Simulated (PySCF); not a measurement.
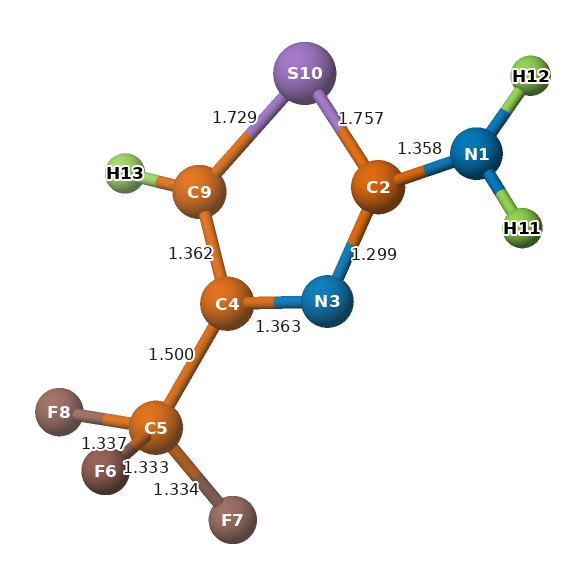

The numbers beside the sticks are distances in Å. Sticks don't show bond order. The computed structure is the end point of a PBE0-D3(BJ)/def2-SVP optimisation. No frequency run is at hand to confirm it as a minimum.

Question: Assign a bond order to each marked bond.

Answer: N1–C2 single; C2–N3 aromatic; C2–S10 aromatic; N3–C4 aromatic; C4–C5 single; C4–C9 aromatic; C5–F6 single; C5–F7 single; C5–F8 single; C9–S10 aromatic.

Question: Write the SMILES.

Answer: Nc1nc(C(F)(F)F)cs1

The PBE0-D3(BJ)/def2-SVP geometry optimisation behind this (13 atoms in its input) took 4.3 min of wall time on one thread (processor not recorded).
